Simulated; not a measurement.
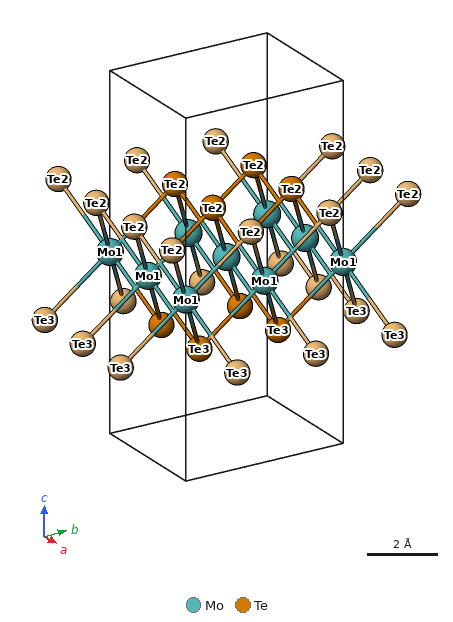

**Figure 1.** The input geometry (ball-and-stick view of the 2 × 2 repeat of the cell, with the vacuum cut short, seen slightly off an axis; neighbours outside the cell are drawn fainter; atoms are numbered from 1 in the order of the input). An atom can appear more than once, as a periodic image.

## Run report: MoTe2, single-point calculation

MoTe2 (slab, 3 atoms in the cell), computed with DFT HSE06+D3(BJ), scalar-relativistic, plane waves, PAW (unnamed code).

The run did not end well. Figures and captions count atoms from 1; the log counts them from 0 in places.

**Input file**
```yaml
crystal:
  lattice:
    - [3.4448781675, 0.0, 0.0]
    - [-1.7224390837, 2.983352006, 0.0]
    - [0.0, 0.0, 32.0]
  atoms:
    - { symbol: Mo, position: [0.0, 0.0, 0.5] }
    - { symbol: Te, position: [0.3333333333, 0.6666666667, 0.5586699679] }
    - { symbol: Te, position: [0.6666666667, 0.3333333333, 0.4413300321] }
  periodic: [true, true, false]
basis:
  ecutwfc: 420
kpoints:
  mp_grid: { grid: [12, 12, 1] }
  band_path:
    path:
      - [0, 0, 0]
      - [0.5, 0, 0]
      - [0.3333333333333, 0.3333333333333, 0]
      - [0, 0, 0]
    npoints: 3
hamiltonian:
  xc: hse06
  dispersion: d3bj
scf:
  occupations: { method: gaussian, width: 0.1 }
output:
  forces: true
  stress: true
  eigenvalues: true
  populations: true
  write_density: true
  write_potential: true
  elf: true
  volumetric_format: npy
```

Run on 2 threads of Intel Xeon @ 2.70GHz, 189 GiB of memory available, shared host.

Launch command:
```bash
dft run input.yaml --threads 2 --pin off --max-ram 5120MiB --backend cpu --events-out ev --progress --plain --runs-dir out
```

**Output**
```
Warning: output.stress: scf.convergence.dr2_threshold = 1e-7 eV (the SCF's general default) is looser than the 3e-10 eV advised for a printed stress (1e-10 eV for each atom of the cell: 3). What an SCF threshold leaves in a stress goes as its square root, and in the free energy as the threshold itself, and one threshold admits the most on a small cell: of the crystals measured, under no hybrid functional and no lock of the moments, on runs that ended without the residual-converged pass, on stresses that held no estimate of that error, the worst erred by over 100 MPa in a component at 1e-7 eV an atom and by under 5 at 1e-10. Set scf.convergence.dr2_threshold to 3e-10 eV or tighter. The threshold is an SCF's pass mark: one that does not reach it within its budget of iterations ends unconverged, or closes short of it on a stop that the run arms, and scf.convergence.dr2_threshold's page says what that costs each kind of run
Warning: output.stress: scf.exx.energy_threshold = 1e-6 eV is looser than the 3e-8 eV advised for a stress under a hybrid functional (1e-8 eV for each atom of the cell: 3). Every SCF of the exchange loop can meet its threshold on dr2 while the loop round them stops early: no threshold on dr2 bounds what that leaves in the stress. Set scf.exx.energy_threshold to 3e-8 eV or tighter. The threshold is the loop's pass mark: a loop that does not reach it within its budget of cycles ends unconverged, and scf.exx.energy_threshold's page has the law
Engine: dft, x86_64-unknown-linux-gnu
Pseudopotentials: kind: paw
Pseudopotential: Mo, paw, valence charge 14, recommended cutoff 420 eV (normal), Mo.paw
Pseudopotential: Te, paw, valence charge 16, recommended cutoff 420 eV (normal), Te.paw
Functional definition: HSE06
  parameter a = 0.25
  parameter omega = 0.11/bohr
  exchange = pbe_x - a*pbe_x_sr(omega) + a*exact_x_sr(omega)
  correlation = pbe_c
Crystal: 3 atoms, lattice volume = 328.873 Å³
Basis set: ecut = 420 eV, 6371 PW (Γ), exchange–correlation on 48×48×432 points (8 copies of the dense FFT grid, shifted against one another)
Bands: 28, of which v1, the nominal top of the filled ones, is band 23 counted from 1 (22 counted from 0)
Symmetry: 12 space group operations
Space group: P-3m1 (ITA 164), of the structure as read, at distance tolerance 6.9e-5 Å
k-points: 19 of 144
Non-local potential: Mo, projectors of the file, l = 0: 3, l = 1: 2, l = 2: 2, l = 3: 1
Non-local potential: Te, projectors of the file, l = 0: 2, l = 1: 2, l = 2: 2, l = 3: 2
PAW form: soft (Blöchl's): semilocal exchange-correlation on the pseudo side does not see the compensation charge
PAW frozen core: Mo, regenerated for the run's functional, and the local potential with it (the file was generated under x = pbe(κ = 0.804, μ = 0.2195149727645171), c = pbe(β = 0.06672455060314922))
PAW frozen core: Te, regenerated for the run's functional, and the local potential with it (the file was generated under x = pbe(κ = 0.804, μ = 0.2195149727645171), c = pbe(β = 0.06672455060314922))
PAW one-centre angular grid: Mo, 590 points (default); XC on 64 Gauss nodes
PAW one-centre angular grid: Te, 590 points (default); XC on 64 Gauss nodes
Initial density: superposition of atomic densities (neutral atoms: chi_scale 0, normalization atom), corrected by the library's trained network
Initial wavefunctions: pseudopotential atomic-orbital guess
Functional: x = pbe(κ = 0.804, μ = 0.2195149727645171), c = pbe(β = 0.06672455060314922), warm-up for x = pbe(κ = 0.804, μ = 0.2195149727645171) + 0.25 (exact − pbe) at short range (hse, ω = 0.20786987370883472 Å⁻¹), c = pbe(β = 0.06672455060314922); HSE06 as pw.x's `hse` composes it (authors' and Libxc's form: `xc: wpbeh`)
SCF iter   1: F=—  HF=-18917.765840 eV  |F-HF|=—  |Δ(HF+E_count)|=         —  Δρ=1.68e-3  dr2=1.09e-2  ethr=1.77e-3  ⟨swp⟩=14.8  Hψ=2333  notcnv=1
preconditioner: auto → none  [insulator: Δε(μ)=0.135 eV  Ē_g=7.274 eV  σ=0.100 eV  W_gap=0.64  n_scr=20 (ndim 8)  ℏωp=8.7 eV  f_vac=0.752  D(μ)=1.03/eV (n_scr^D=6)]
SCF iter   2: F=—  HF=-18917.767496 eV  |F-HF|=—  |Δ(HF+E_count)|=   1.66e-3  Δρ=6.36e-4  dr2=1.63e-3  ethr=2.37e-5  ⟨swp⟩=4.5  Hψ=1476  notcnv=0  defer=3
SCF iter   3: F=—  HF=-18917.768680 eV  |F-HF|=—  |Δ(HF+E_count)|=   1.18e-3  Δρ=6.95e-4  dr2=7.00e-3  ethr=3.55e-6  ⟨swp⟩=4.2  Hψ=1373  notcnv=0  defer=2  recentre
SCF iter   4: F=—  HF=-18917.768246 eV  |F-HF|=—  |Δ(HF+E_count)|=   4.34e-4  Δρ=4.22e-4  dr2=2.08e-3  ethr=3.55e-6  ⟨swp⟩=4.1  Hψ=1175  notcnv=0  defer=2
iter 5 solved again at ethr=4.12e-8 eV; its pass at ethr=3.55e-6 eV (dr2=1.90e-5 eV) is discarded
SCF iter   5: F=—  HF=-18917.768236 eV  |F-HF|=—  |Δ(HF+E_count)|=   1.01e-5  Δρ=9.97e-5  dr2=1.61e-5  ethr=4.12e-8  ⟨swp⟩=4.6  Hψ=2278  notcnv=0  defer=1
eigensolver tolerance schedule: the retry pair's looser diagonalisation over-reported the residual by 0.18 of it (diagonalisation noise at 0.18 of the residual, at the tolerance the schedule requests for it); recorded, not acted on — ethr = c·dr2/N_el stays at c = 1.0e-1
SCF iter   6: F=—  HF=-18917.768293 eV  |F-HF|=—  |Δ(HF+E_count)|=   5.65e-5  Δρ=1.90e-5  dr2=1.77e-6  ethr=3.50e-8  ⟨swp⟩=3.3  Hψ=1154  notcnv=0  defer=2
SCF iter   7: F=—  HF=-18917.768294 eV  |F-HF|=—  |Δ(HF+E_count)|=   1.12e-6  Δρ=6.76e-6  dr2=1.20e-7  ethr=3.84e-9  ⟨swp⟩=3.4  Hψ=1087  notcnv=0  defer=2
SCF iter   8: F=—  HF=-18917.768294 eV  |F-HF|=—  |Δ(HF+E_count)|=   1.39e-7  Δρ=1.58e-6  dr2=1.95e-8  ethr=2.61e-10  ⟨swp⟩=3.9  Hψ=1403  notcnv=0
SCF iter   9: F=—  HF=-18917.768294 eV  |F-HF|=—  |Δ(HF+E_count)|=   3.89e-9  Δρ=8.20e-7  dr2=6.37e-9  ethr=4.24e-11  ⟨swp⟩=2.7  Hψ=999  notcnv=0
SCF iter  10: F=-18917.768294 eV  HF=-18917.768294 eV  |F-HF|=2.04e-10  |Δ(HF+E_count)|=  5.38e-10  Δρ=1.58e-7  dr2=1.27e-10  ethr=1.38e-11  ⟨swp⟩=3.8  Hψ=1235  notcnv=0
SCF 1 converged in 10 iterations: F = -18917.768294 eV  dr2 = 1.27e-10
  greatest PAW one-centre occupation: 0.998 electrons in one spin orbital (limit 2), on the Mo atom at site 0 (counted from 0), in its partial waves of l = 0
Initial density: handed on by an earlier stage of this run
Initial wavefunctions: those handed on with the density
Functional: x = pbe(κ = 0.804, μ = 0.2195149727645171) + 0.25 (exact − pbe) at short range (hse, ω = 0.20786987370883472 Å⁻¹), c = pbe(β = 0.06672455060314922); HSE06 as pw.x's `hse` composes it (authors' and Libxc's form: `xc: wpbeh`)
Exchange kernel: α = 0.2500, screened, ω = 0.2079 Å⁻¹, Wigner–Seitz truncation, v(0) = 1046.9320 eV·Å³, q-mesh 12×12×1, nearest image of the exchange supercell L = 32.00 Å, pair-density grid 18×18×144, without the augmentation charges, whose exchange is taken in its separable form by FFT convolution over the k-point mesh (sized by the pseudopotential files, 20×20×216 at the most), smooth part of the exact exchange by density-matrix convolution
Frozen-core exchange: fock
iter 1 solved again at ethr=3.35e-4 eV; its pass at ethr=1.00e-1 eV (dr2=1.54e-1 eV) is discarded
SCF iter   1: F=—  HF=-18928.493720 eV  |F-HF|=—  |Δ(HF+E_count)|=         —  Δρ=4.73e-3  dr2=1.80e-1  ethr=3.35e-4  ⟨swp⟩=5.8  Hψ=2340  notcnv=0
preconditioner: auto → none  [insulator: Δε(μ)=0.151 eV  Ē_g=8.371 eV  σ=0.100 eV  W_gap=0.63  n_scr=20 (ndim 8)  ℏωp=8.7 eV  f_vac=0.751  D(μ)=0.69/eV (n_scr^D=6)]
SCF iter   2: F=—  HF=-18928.618247 eV  |F-HF|=—  |Δ(HF+E_count)|=   1.25e-1  Δρ=9.39e-3  dr2=1.29e0  ethr=3.35e-4  ⟨swp⟩=5.3  Hψ=1529  notcnv=0  defer=1  recentre
SCF iter   3: F=—  HF=-18928.470677 eV  |F-HF|=—  |Δ(HF+E_count)|=   1.48e-1  Δρ=1.99e-3  dr2=2.06e-2  ethr=3.35e-4  ⟨swp⟩=5.2  Hψ=1454  notcnv=0  defer=2
SCF iter   4: F=—  HF=-18928.466899 eV  |F-HF|=—  |Δ(HF+E_count)|=   3.78e-3  Δρ=3.23e-4  dr2=1.28e-3  ethr=4.18e-5  ⟨swp⟩=3.0  Hψ=1102  notcnv=0
SCF iter   5: F=—  HF=-18928.474740 eV  |F-HF|=—  |Δ(HF+E_count)|=   7.84e-3  Δρ=5.67e-4  dr2=7.52e-4  ethr=6.81e-7  ⟨swp⟩=5.0  Hψ=1826  notcnv=0  defer=1
SCF iter   6: F=—  HF=-18928.474507 eV  |F-HF|=—  |Δ(HF+E_count)|=   2.33e-4  Δρ=1.41e-4  dr2=8.14e-5  ethr=6.81e-7  ⟨swp⟩=3.0  Hψ=1165  notcnv=0
SCF iter   7: F=—  HF=-18928.474784 eV  |F-HF|=—  |Δ(HF+E_count)|=   2.77e-4  Δρ=1.27e-4  dr2=2.70e-5  ethr=6.15e-8  ⟨swp⟩=4.5  Hψ=1496  notcnv=0  defer=2
SCF iter   8: F=—  HF=-18928.474778 eV  |F-HF|=—  |Δ(HF+E_count)|=   6.33e-6  Δρ=3.26e-5  dr2=6.65e-6  ethr=4.94e-8  ⟨swp⟩=3.1  Hψ=1118  notcnv=0  defer=1
SCF iter   9: F=-18928.474797 eV  HF=-18928.474797 eV  |F-HF|=7.18e-7  |Δ(HF+E_count)|=   1.93e-5  Δρ=3.87e-5  dr2=2.41e-6  ethr=2.98e-9  ⟨swp⟩=5.1  Hψ=1697  notcnv=0  defer=11
SCF 2 stopped early in 9 iterations: F = -18928.474797 eV  dr2 = 2.41e-6
  Residual-converged pass: ⟨swp⟩=4.9  Hψ=1623  notcnv=0  max |occ|·‖R‖ = 6.6e-6 eV (tolerance 6.7e-6 eV)  dr2=2.41e-6  dr2_onsite=2.23e-7  max |Δocc| = 1.5e-10
hybrid outer 1: dexx = +9.577e-3 eV, tail = 1.09e-4 eV
Exchange kernel: α = 0.2500, screened, ω = 0.2079 Å⁻¹, Wigner–Seitz truncation, v(0) = 1046.9320 eV·Å³, q-mesh 12×12×1, nearest image of the exchange supercell L = 32.00 Å, pair-density grid 18×18×144, without the augmentation charges, whose exchange is taken in its separable form by FFT convolution over the k-point mesh (sized by the pseudopotential files, 20×20×216 at the most), smooth part of the exact exchange by density-matrix convolution
Frozen-core exchange: fock
SCF iter   1: F=—  HF=-18928.474856 eV  |F-HF|=—  |Δ(HF+E_count)|=         —  Δρ=3.36e-5  dr2=6.29e-6  ethr=1.19e-6  ⟨swp⟩=5.7  Hψ=1137  notcnv=0
preconditioner: auto → none  [insulator: Δε(μ)=0.117 eV  Ē_g=8.322 eV  σ=0.100 eV  W_gap=0.53  n_scr=20 (ndim 8)  ℏωp=8.7 eV  f_vac=0.752  D(μ)=0.75/eV (n_scr^D=6)]
SCF iter   2: F=—  HF=-18928.474860 eV  |F-HF|=—  |Δ(HF+E_count)|=   3.88e-6  Δρ=4.80e-5  dr2=3.18e-5  ethr=1.31e-8  ⟨swp⟩=4.2  Hψ=1384  notcnv=0  defer=3
SCF iter   3: F=—  HF=-18928.474857 eV  |F-HF|=—  |Δ(HF+E_count)|=   3.40e-6  Δρ=1.78e-5  dr2=1.41e-6  ethr=1.31e-8  ⟨swp⟩=4.1  Hψ=1148  notcnv=0  defer=2
SCF iter   4: F=—  HF=-18928.474856 eV  |F-HF|=—  |Δ(HF+E_count)|=   2.61e-7  Δρ=3.16e-6  dr2=2.33e-8  ethr=2.99e-9  ⟨swp⟩=3.7  Hψ=1028  notcnv=0  defer=5
SCF iter   5: F=—  HF=-18928.474856 eV  |F-HF|=—  |Δ(HF+E_count)|=   3.41e-9  Δρ=1.25e-6  dr2=3.90e-9  ethr=4.60e-11  ⟨swp⟩=5.1  Hψ=1766  notcnv=0  defer=17
SCF iter   6: F=-18928.474856 eV  HF=-18928.474856 eV  |F-HF|=2.33e-10  |Δ(HF+E_count)|=   1.06e-9  Δρ=2.95e-7  dr2=2.40e-10  ethr=8.15e-12  ⟨swp⟩=4.3  Hψ=1312  notcnv=0  defer=15
SCF 3 converged in 6 iterations: F = -18928.474856 eV  dr2 = 2.40e-10
  Residual-converged pass: ⟨swp⟩=5.1  Hψ=1797  notcnv=0  max |occ|·‖R‖ = 2.6e-7 eV (tolerance 2.7e-7 eV)  dr2=2.87e-10  dr2_onsite=7.30e-11  max |Δocc| = 8.6e-13
```

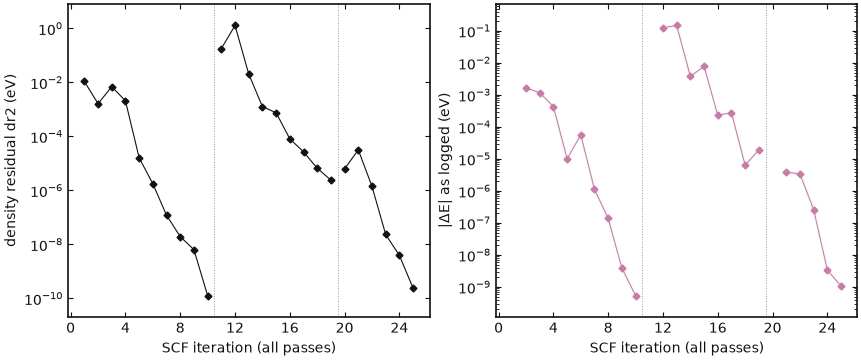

**Figure 2.** Convergence of the self-consistent field: density residual dr2 and size of the energy change against the SCF iteration. The run starts with a semilocal functional; after that each stretch between dotted lines is one SCF of the hybrid functional between two exact rebuilds of the exchange operator by the outer loop. Early passes are stopped at a loose threshold. The passes take 10, 9 and 6 iterations.

```
hybrid outer 2: dexx = +1.123e-6 eV, tail = 1.50e-8 eV, Δε = 2.13e-3 eV (about 5.49e-5 eV left of the loop's levels), ΔF = 7.39e-3 eV/Å (tail 8.55e-4)
NSCF: frozen V_eff on 10 k-points
```

**Outcome**

```tsv
quantity	value
outcome	stopped at the time limit
wall time	42 min (CPU time 78 min)
peak memory	4.4 GiB
```

The run was cut off by its time limit, so the output is incomplete. The program warns: the exchange loop's threshold is looser than advised for the stress; the SCF threshold is looser than advised for the printed stress.
